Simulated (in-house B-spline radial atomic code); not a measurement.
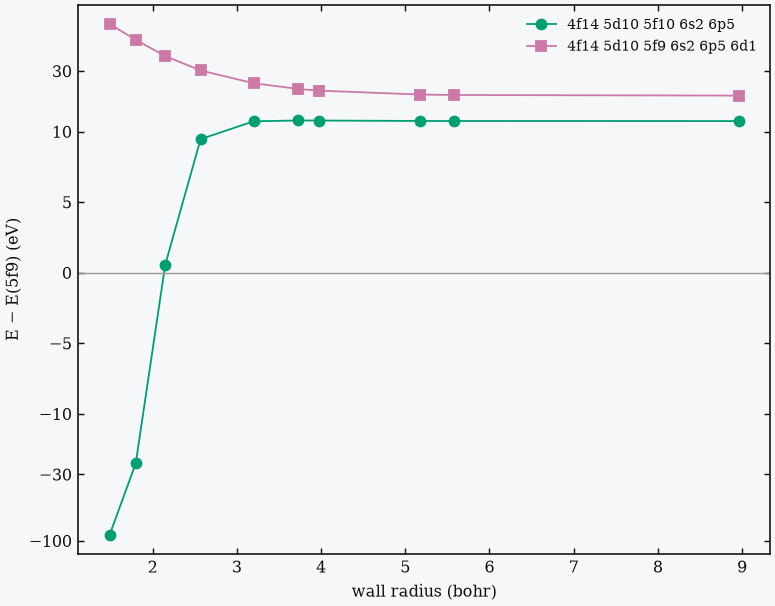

The berkelium ion Bk²⁺; electrons: [Rn] 5f9 (high spin). It is put inside a hard spherical wall of varying radius. Level of theory: non-relativistic PBE, spin-polarised, spherical fractional occupations, point nucleus, hard spherical wall, basis-set limit. Computed with an in-house B-spline radial code. The plot shows the energy of other fillings against the starting one at the same radius, on a scale that is linear within ±10 eV and logarithmic beyond.

> Which of the fillings is lower at each radius?

Against 5f9: 4f14 5d10 5f10 6s2 6p5 lies 12.1 eV above it at 8.96 bohr and crosses it between 2.15 and 1.8 bohr, ending at −89.9 eV at 1.49 bohr; 4f14 5d10 5f9 6s2 6p5 6d1 lies 19.2 eV above it at 8.96 bohr and never crosses it, ending at 70.2 eV at 1.49 bohr. At the tightest wall the lowest of the fillings run is 4f14 5d10 5f10 6s2 6p5; others weren't tried.

Run times: 30 timed runs behind this needed 0.08 to 0.14 s of wall time each (median 0.11 s), on one thread (processor not recorded).
